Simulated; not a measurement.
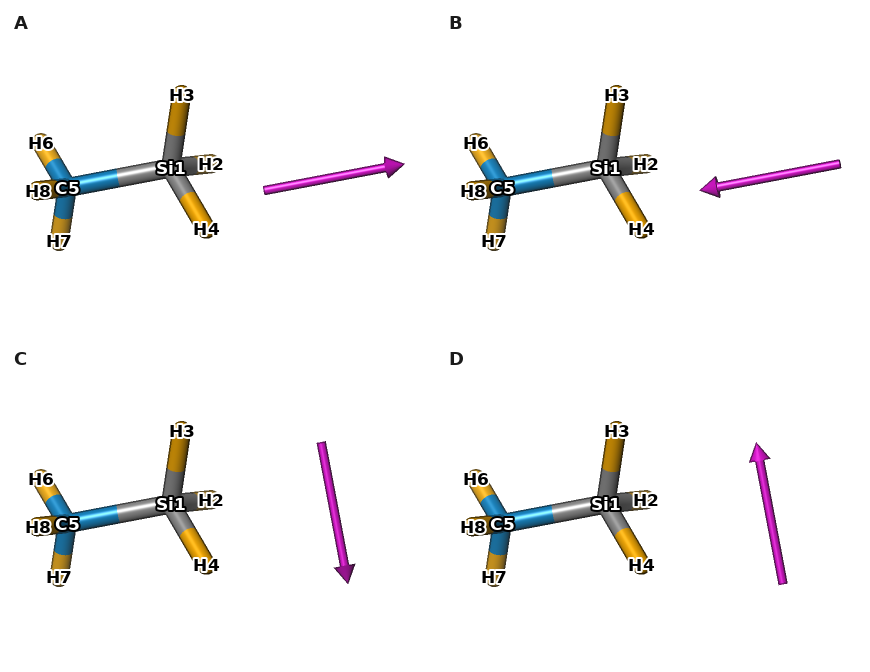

The same molecule four times, each with an arrow. Computed geometry: PBE0-D4/def2-TZVP optimisation. Level of theory: RKS PBE0-D4/def2-TZVP.

Which arrow points along the dipole moment, from the negative to the positive end?

B. The dipole moment is 0.83 D; it points from the side of H2, H3, H4 to the side of H6, H7, H8 (the outermost atoms at the two ends).

Cost: the PBE0-D4/def2-TZVP vibrational analysis behind this (8 atoms in its input) took 13 s (wall time) on 8 threads of Arm Neoverse V1. The host was shared, and the program was a development build.
